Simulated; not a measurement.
**Geometry relaxation of Sc3SiF (part 1 of 3)**

Sc3SiF (10 atoms in the cell), computed with DFT PBE, scalar-relativistic, plane waves, PAW.

The structure was made by a generator, so it may or may not be a known phase. The run did not end well. Figures and captions count atoms from 1; the log counts them from 0 in places.

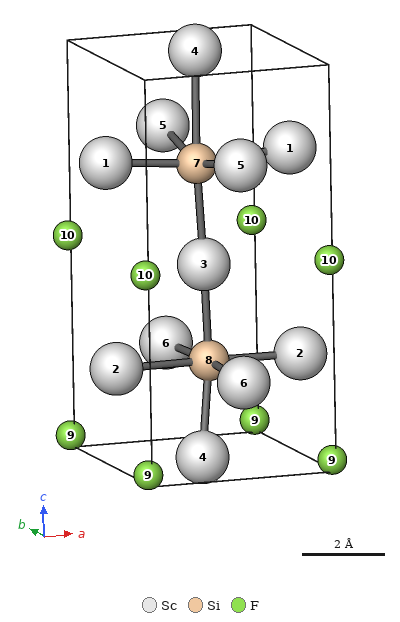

The starting structure (ball-and-stick view of the cell of the calculation, seen slightly off an axis; atoms are numbered from 1 in the order of the input).

### Outcome

| quantity | value |
| --- | --- |
| outcome | stopped at the time limit |
| space group (tolerance 0.01 Å) | P1 (1) |
| final cell | a = 5.133 Å, b = 4.935 Å, c = 9.382 Å, α = 85.15°, β = 94.11°, γ = 87.09° |
| hardware | 1 thread of Intel Xeon @ 2.70GHz, 189 GiB of memory available, shared host |
| wall time | 9.6 min |
| peak memory | 0.58 GiB |

The run was cut off by its time limit, so the output is incomplete.

### Input file
```yaml
crystal:
  lattice:
    - [-4.9727942197, 0.031109507, -0.0745329907]
    - [-0.0745329907, -0.1185104879, -4.941044879]
    - [0.062219014, -10.1617078166, -0.2370209758]
  atoms:
    - { symbol: Sc, position: [0.9825289529, 0.4858580319, 0.7493378686] }
    - { symbol: Sc, position: [1.0221812524, 0.4906813113, 0.2411456639] }
    - { symbol: Sc, position: [0.5114496338, 0.5025212594, 0.4785969214] }
    - { symbol: Sc, position: [0.4714803308, 0.4691609817, 1.008767928] }
    - { symbol: Sc, position: [0.514348267, 1.0076045844, 0.7701155344] }
    - { symbol: Sc, position: [0.504460721, 0.9955221224, 0.2377155696] }
    - { symbol: Si, position: [0.4694432183, 0.4710345602, 0.7313978926] }
    - { symbol: Si, position: [0.5380837407, 0.5232681234, 0.2392118283] }
    - { symbol: F, position: [0.9955725135, 0.0381301803, 1.0249805579] }
    - { symbol: F, position: [-0.0095486305, 0.016218845, 0.5187302353] }
basis:
  ecutwfc: 420
kpoints:
  mp_grid: { grid: [4, 4, 2] }
hamiltonian:
  xc: pbe
scf:
  occupations: { method: gaussian, width: 0.2 }
  lower_state_search: "off"
output:
  forces: true
  stress: true
  eigenvalues: true
relax:
  adjacent_minimum: "off"
  f_tol: 0.025
  max_steps: 60
  cell: { stress_tol: 0.25 }
```

Run as:
```bash
dft run input.yaml --threads 1 --pin off --max-ram 2560MiB --backend cpu --events-out ev --progress --plain --runs-dir out
```

### Log
```
Engine: dft, x86_64-unknown-linux-gnu
Pseudopotentials: kind: paw
Pseudopotential: Sc, paw, valence charge 11, recommended cutoff 420 eV (normal), Sc.paw
Pseudopotential: Si, paw, valence charge 4, recommended cutoff 420 eV (normal), Si.paw
Pseudopotential: F, paw, valence charge 7, recommended cutoff 420 eV (normal), F.paw
Functional definition: PBE
  parameter kappa = 0.804
  parameter beta = 0.06672455060314922
  exchange = pbe_x(kappa = kappa, mu = beta*pi^2/3)
  correlation = pbe_c(beta = beta)
Crystal: 10 atoms, lattice volume = 249.474 Å³
Basis set: ecut = 420 eV, 4881 PW (Γ), exchange–correlation on 72×72×144 points (8 copies of the dense FFT grid, shifted against one another)
Bands: 54, of which v1, the nominal top of the filled ones, is band 44 counted from 1 (43 counted from 0)
Symmetry: 1 space group operations
Space group: P1 (ITA 1), of the structure as read, at distance tolerance 6.3e-5 Å
k-points: 20 of 32 (time reversal used)
Non-local potential: Sc, projectors of the file, l = 0: 3, l = 1: 2, l = 2: 3, l = 3: 1
Non-local potential: Si, projectors of the file, l = 0: 2, l = 1: 2, l = 2: 2
Non-local potential: F, projectors of the file, l = 0: 2, l = 1: 2, l = 2: 1
PAW form: soft (Blöchl's): semilocal exchange-correlation on the pseudo side does not see the compensation charge
PAW one-centre angular grid: Sc, 590 points (default); XC on 64 Gauss nodes
PAW one-centre angular grid: Si, 110 points (default); XC on 64 Gauss nodes
PAW one-centre angular grid: F, 110 points (default); XC on 64 Gauss nodes
Initial density: superposition of atomic densities (neutral atoms: chi_scale 0, normalization atom), corrected by the library's trained network
Initial wavefunctions: pseudopotential atomic-orbital guess
Functional: x = pbe(κ = 0.804, μ = 0.2195149727645171), c = pbe(β = 0.06672455060314922)
SCF iter   1: F=—  HF=-15699.122250 eV  |F-HF|=—  |Δ(HF+E_count)|=         —  Δρ=1.11e-2  dr2=9.71e-1  ethr=1.77e-3  ⟨swp⟩=7.0  Hψ=4620  notcnv=0
preconditioner: auto → Kerker (q_TF=auto, 2.293 Å⁻¹)  [metal: Δε(μ)=0.003 eV  Ē_g=3.551 eV  σ=0.200 eV  W_gap=0.01  n_scr=52 (ndim 8)  ℏωp=14.1 eV  f_vac=0.000  D(μ)=17.38/eV (n_scr^D=184)]
SCF iter   2: F=—  HF=-15699.075259 eV  |F-HF|=—  |Δ(HF+E_count)|=   4.70e-2  Δρ=4.29e-3  dr2=1.69e-1  ethr=1.10e-3  ⟨swp⟩=1.0  Hψ=1260  notcnv=0
SCF iter   3: F=—  HF=-15699.069970 eV  |F-HF|=—  |Δ(HF+E_count)|=   5.29e-3  Δρ=1.51e-3  dr2=1.35e-2  ethr=1.92e-4  ⟨swp⟩=1.8  Hψ=1107  notcnv=0
SCF iter   4: F=—  HF=-15699.070345 eV  |F-HF|=—  |Δ(HF+E_count)|=   3.75e-4  Δρ=7.59e-4  dr2=2.50e-3  ethr=1.53e-5  ⟨swp⟩=2.0  Hψ=1400  notcnv=0
SCF iter   5: F=—  HF=-15699.070193 eV  |F-HF|=—  |Δ(HF+E_count)|=   1.52e-4  Δρ=2.12e-4  dr2=4.05e-4  ethr=2.84e-6  ⟨swp⟩=2.0  Hψ=1433  notcnv=0
SCF iter   6: F=—  HF=-15699.070183 eV  |F-HF|=—  |Δ(HF+E_count)|=   1.01e-5  Δρ=8.78e-5  dr2=3.76e-5  ethr=4.60e-7  ⟨swp⟩=2.0  Hψ=1420  notcnv=0
SCF iter   7: F=—  HF=-15699.070375 eV  |F-HF|=—  |Δ(HF+E_count)|=   1.92e-4  Δρ=3.96e-5  dr2=6.38e-6  ethr=4.28e-8  ⟨swp⟩=2.0  Hψ=1488  notcnv=0
SCF iter   8: F=—  HF=-15699.070376 eV  |F-HF|=—  |Δ(HF+E_count)|=   7.60e-7  Δρ=1.33e-5  dr2=8.41e-7  ethr=7.25e-9  ⟨swp⟩=2.0  Hψ=1511  notcnv=0
SCF iter   9: F=—  HF=-15699.070376 eV  |F-HF|=—  |Δ(HF+E_count)|=   8.01e-8  Δρ=5.06e-6  dr2=1.62e-7  ethr=9.56e-10  ⟨swp⟩=2.0  Hψ=1439  notcnv=0
SCF iter  10: F=-15699.070376 eV  HF=-15699.070376 eV  |F-HF|=5.13e-9  |Δ(HF+E_count)|=   5.00e-9  Δρ=2.09e-6  dr2=1.49e-8  ethr=1.14e-10  ⟨swp⟩=8.3  Hψ=3878  notcnv=0
SCF 1 converged in 10 iterations: F = -15699.070376 eV  dr2 = 1.49e-8
  greatest PAW one-centre occupation: 0.998 electrons in one spin orbital (limit 2), on the Sc atom at site 4 (counted from 0), in its partial waves of l = 0
relax step   1: F+E_penalty+E_count = -15699.07037624 eV  Δ(F+E_penalty+E_count) = +0.000e0 eV  max|allowed force component| = 2.810e0 eV/Å  Δτ_max = 0.0000 Å  P = +2.900 GPa  Ω = 249.474 Å³  (10 SCF iters, dr2 threshold 1.00e-7 eV, accepted)
Crystal: 10 atoms, lattice volume = 251.564 Å³
Basis set: ecut = 420 eV, 4931 PW (Γ), exchange–correlation on 72×72×144 points (8 copies of the dense FFT grid, shifted against one another)
Initial density: handed on by an earlier stage of this run
Initial wavefunctions: those handed on with the density
SCF iter   1: F=—  HF=-15701.544395 eV  |F-HF|=—  |Δ(HF+E_count)|=         —  Δρ=3.75e-2  dr2=2.66e1  ethr=3.10e-3  ⟨swp⟩=9.8  Hψ=4534  notcnv=0
preconditioner: auto → Kerker (q_TF=auto, 2.290 Å⁻¹)  [metal: Δε(μ)=0.007 eV  Ē_g=3.665 eV  σ=0.200 eV  W_gap=0.02  n_scr=52 (ndim 8)  ℏωp=14.0 eV  f_vac=0.000  D(μ)=13.33/eV (n_scr^D=136)]
SCF iter   2: F=—  HF=-15700.363349 eV  |F-HF|=—  |Δ(HF+E_count)|=    1.18e0  Δρ=1.38e-2  dr2=3.00e0  ethr=3.10e-3  ⟨swp⟩=3.0  Hψ=1665  notcnv=0
SCF iter   3: F=—  HF=-15700.130899 eV  |F-HF|=—  |Δ(HF+E_count)|=   2.32e-1  Δρ=5.90e-3  dr2=2.98e-1  ethr=3.10e-3  ⟨swp⟩=1.1  Hψ=1098  notcnv=0
SCF iter   4: F=—  HF=-15700.112878 eV  |F-HF|=—  |Δ(HF+E_count)|=   1.80e-2  Δρ=2.69e-3  dr2=1.47e-1  ethr=3.38e-4  ⟨swp⟩=1.9  Hψ=1266  notcnv=0
SCF iter   5: F=—  HF=-15700.108131 eV  |F-HF|=—  |Δ(HF+E_count)|=   4.75e-3  Δρ=1.20e-3  dr2=3.51e-2  ethr=1.67e-4  ⟨swp⟩=1.0  Hψ=1107  notcnv=0
SCF iter   6: F=—  HF=-15700.106686 eV  |F-HF|=—  |Δ(HF+E_count)|=   1.45e-3  Δρ=5.03e-4  dr2=1.20e-3  ethr=3.99e-5  ⟨swp⟩=1.1  Hψ=1118  notcnv=0
SCF iter   7: F=—  HF=-15700.106651 eV  |F-HF|=—  |Δ(HF+E_count)|=   3.51e-5  Δρ=2.01e-4  dr2=1.47e-4  ethr=1.36e-6  ⟨swp⟩=2.0  Hψ=1527  notcnv=0
SCF iter   8: F=—  HF=-15700.106727 eV  |F-HF|=—  |Δ(HF+E_count)|=   7.54e-5  Δρ=5.00e-5  dr2=2.78e-5  ethr=1.67e-7  ⟨swp⟩=2.0  Hψ=1407  notcnv=0
SCF iter   9: F=—  HF=-15700.106728 eV  |F-HF|=—  |Δ(HF+E_count)|=   1.33e-6  Δρ=1.47e-5  dr2=1.02e-6  ethr=3.16e-8  ⟨swp⟩=1.8  Hψ=1141  notcnv=0
SCF iter  10: F=-15700.106728 eV  HF=-15700.106728 eV  |F-HF|=4.88e-8  |Δ(HF+E_count)|=   1.28e-7  Δρ=5.07e-6  dr2=1.25e-7  ethr=1.14e-9  ⟨swp⟩=11.8  Hψ=4766  notcnv=0
SCF 2 converged in 10 iterations: F = -15700.106728 eV  dr2 = 1.25e-7
relax step   2: F+E_penalty+E_count = -15700.10672811 eV  Δ(F+E_penalty+E_count) = -1.036e0 eV  max|allowed force component| = 7.709e-1 eV/Å  Δτ_max = 0.1947 Å  P = +1.378 GPa  Ω = 251.564 Å³  energy of the carried Pulay correction = -1.522e-3 eV  (10 SCF iters, dr2 threshold 1.00e-6 eV, accepted)
[... from here on the SCF iterations and repeated set-up lines of each step are left out, up to the last step ...]
SCF 3 converged in 9 iterations: F = -15700.603647 eV  dr2 = 2.67e-7
relax step   3: F+E_penalty+E_count = -15700.60364678 eV  Δ(F+E_penalty+E_count) = -4.969e-1 eV  max|allowed force component| = 9.813e-1 eV/Å  Δτ_max = 0.2000 Å  P = +1.010 GPa  Ω = 252.810 Å³  energy of the carried Pulay correction = -2.424e-3 eV  (9 SCF iters, dr2 threshold 1.00e-6 eV, accepted)
SCF 4 converged in 9 iterations: F = -15701.291348 eV  dr2 = 6.13e-7
relax step   4: F+E_penalty+E_count = -15701.29134845 eV  Δ(F+E_penalty+E_count) = -6.877e-1 eV  max|allowed force component| = 1.275e0 eV/Å  Δτ_max = 0.1951 Å  P = +0.620 GPa  Ω = 254.381 Å³  energy of the carried Pulay correction = -3.555e-3 eV  (9 SCF iters, dr2 threshold 1.00e-6 eV, accepted)
SCF 5 converged in 9 iterations: F = -15702.126366 eV  dr2 = 6.74e-7
relax step   5: F+E_penalty+E_count = -15702.12636613 eV  Δ(F+E_penalty+E_count) = -8.350e-1 eV  max|allowed force component| = 1.199e0 eV/Å  Δτ_max = 0.1951 Å  P = +0.803 GPa  Ω = 254.973 Å³  energy of the carried Pulay correction = -3.979e-3 eV  (9 SCF iters, dr2 threshold 1.00e-6 eV, accepted)
SCF 6 converged in 9 iterations: F = -15702.879660 eV  dr2 = 3.95e-7
relax step   6: F+E_penalty+E_count = -15702.87966034 eV  Δ(F+E_penalty+E_count) = -7.533e-1 eV  max|allowed force component| = 1.323e0 eV/Å  Δτ_max = 0.1915 Å  P = +1.718 GPa  Ω = 256.084 Å³  energy of the carried Pulay correction = -4.773e-3 eV  (9 SCF iters, dr2 threshold 1.00e-6 eV, accepted)
SCF 7 converged in 8 iterations: F = -15703.577630 eV  dr2 = 3.45e-7
relax step   7: F+E_penalty+E_count = -15703.57762999 eV  Δ(F+E_penalty+E_count) = -6.980e-1 eV  max|allowed force component| = 1.264e0 eV/Å  Δτ_max = 0.1959 Å  P = +1.175 GPa  Ω = 258.743 Å³  energy of the carried Pulay correction = -6.658e-3 eV  (8 SCF iters, dr2 threshold 1.00e-6 eV, accepted)
SCF 8 converged in 8 iterations: F = -15704.053373 eV  dr2 = 2.75e-7
relax step   8: F+E_penalty+E_count = -15704.05337295 eV  Δ(F+E_penalty+E_count) = -4.757e-1 eV  max|allowed force component| = 4.416e-1 eV/Å  Δτ_max = 0.1940 Å  P = +1.674 GPa  Ω = 260.955 Å³  energy of the carried Pulay correction = -8.212e-3 eV  (8 SCF iters, dr2 threshold 1.00e-6 eV, accepted)
SCF 9 converged in 9 iterations: F = -15704.367665 eV  dr2 = 1.73e-7
relax step   9: F+E_penalty+E_count = -15704.36766494 eV  Δ(F+E_penalty+E_count) = -3.143e-1 eV  max|allowed force component| = 4.559e-1 eV/Å  Δτ_max = 0.2000 Å  P = +0.975 GPa  Ω = 263.610 Å³  energy of the carried Pulay correction = -1.006e-2 eV  (9 SCF iters, dr2 threshold 1.00e-6 eV, accepted)
SCF 10 converged in 9 iterations: F = -15704.694479 eV  dr2 = 1.87e-7
relax step  10: F+E_penalty+E_count = -15704.69447929 eV  Δ(F+E_penalty+E_count) = -3.268e-1 eV  max|allowed force component| = 3.911e-1 eV/Å  Δτ_max = 0.1981 Å  P = +0.553 GPa  Ω = 265.678 Å³  energy of the carried Pulay correction = -1.148e-2 eV  (9 SCF iters, dr2 threshold 1.00e-6 eV, accepted)
SCF 11 converged in 9 iterations: F = -15704.797877 eV  dr2 = 1.80e-7
relax step  11: F+E_penalty+E_count = -15704.79787730 eV  Δ(F+E_penalty+E_count) = -1.034e-1 eV  max|allowed force component| = 1.682e0 eV/Å  Δτ_max = 0.1952 Å  P = +0.830 GPa  Ω = 267.860 Å³  energy of the carried Pulay correction = -1.298e-2 eV  (9 SCF iters, dr2 threshold 1.00e-6 eV, accepted)
SCF 12 converged in 9 iterations: F = -15705.120101 eV  dr2 = 3.57e-7
relax step  12: F+E_penalty+E_count = -15705.12010074 eV  Δ(F+E_penalty+E_count) = -3.222e-1 eV  max|allowed force component| = 9.115e-1 eV/Å  Δτ_max = 0.2000 Å  P = -0.051 GPa  Ω = 267.774 Å³  energy of the carried Pulay correction = -1.292e-2 eV  (9 SCF iters, dr2 threshold 1.00e-6 eV, accepted)
SCF 13 converged in 9 iterations: F = -15705.337155 eV  dr2 = 6.75e-7
relax step  13: F+E_penalty+E_count = -15705.33715519 eV  Δ(F+E_penalty+E_count) = -2.171e-1 eV  max|allowed force component| = 3.707e-1 eV/Å  Δτ_max = 0.1944 Å  P = -0.780 GPa  Ω = 265.872 Å³  energy of the carried Pulay correction = -1.162e-2 eV  (9 SCF iters, dr2 threshold 1.00e-6 eV, accepted)
SCF 14 converged in 9 iterations: F = -15705.541144 eV  dr2 = 5.55e-7
relax step  14: F+E_penalty+E_count = -15705.54114380 eV  Δ(F+E_penalty+E_count) = -2.040e-1 eV  max|allowed force component| = 3.875e-1 eV/Å  Δτ_max = 0.2000 Å  P = -0.767 GPa  Ω = 259.702 Å³  energy of the carried Pulay correction = -7.333e-3 eV  (9 SCF iters, dr2 threshold 1.00e-6 eV, accepted)
SCF 15 converged in 9 iterations: F = -15705.721402 eV  dr2 = 5.83e-7
relax step  15: F+E_penalty+E_count = -15705.72140184 eV  Δ(F+E_penalty+E_count) = -1.803e-1 eV  max|allowed force component| = 3.571e-1 eV/Å  Δτ_max = 0.1933 Å  P = -0.545 GPa  Ω = 253.344 Å³  energy of the carried Pulay correction = -2.810e-3 eV  (9 SCF iters, dr2 threshold 1.00e-6 eV, accepted)
SCF 16 converged in 9 iterations: F = -15705.882072 eV  dr2 = 4.89e-7
relax step  16: F+E_penalty+E_count = -15705.88207165 eV  Δ(F+E_penalty+E_count) = -1.607e-1 eV  max|allowed force component| = 3.004e-1 eV/Å  Δτ_max = 0.1957 Å  P = -0.289 GPa  Ω = 247.195 Å³  energy of the carried Pulay correction = +1.676e-3 eV  (9 SCF iters, dr2 threshold 1.00e-6 eV, accepted)
SCF 17 converged in 9 iterations: F = -15706.047714 eV  dr2 = 2.82e-7
relax step  17: F+E_penalty+E_count = -15706.04771411 eV  Δ(F+E_penalty+E_count) = -1.656e-1 eV  max|allowed force component| = 2.550e-1 eV/Å  Δτ_max = 0.2000 Å  P = -0.347 GPa  Ω = 241.323 Å³  energy of the carried Pulay correction = +6.064e-3 eV  (9 SCF iters, dr2 threshold 1.00e-6 eV, accepted)
Crystal: 10 atoms, lattice volume = 235.794 Å³
Basis set: ecut = 420 eV, 4635 PW (Γ), exchange–correlation on 72×72×144 points (8 copies of the dense FFT grid, shifted against one another)
iter 1 solved again at ethr=1.52e-3 eV; its pass at ethr=3.10e-3 eV (dr2=1.33e0 eV) is discarded
```
